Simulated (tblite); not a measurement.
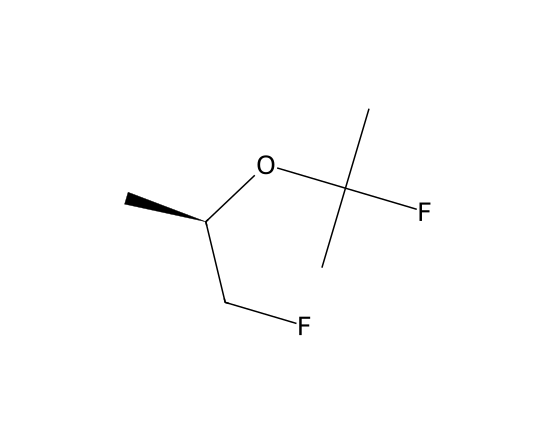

Source: calculation with tblite.

2D structure.

> Give its SMILES.

C[C@H](CF)OC(C)(C)F

> Give the formula, hydrogens included.

C6H12F2O.

> An optimisation with GFN2-xTB gave a structure of which point group?

C1.

Time and hardware: the GFN2-xTB harmonic vibrations run behind this (21 atoms in its input) took 1.2 s of wall time on one thread of Arm Neoverse N1, with a peak memory of 0.18 GiB. The host was shared with other jobs, which can slow a run.
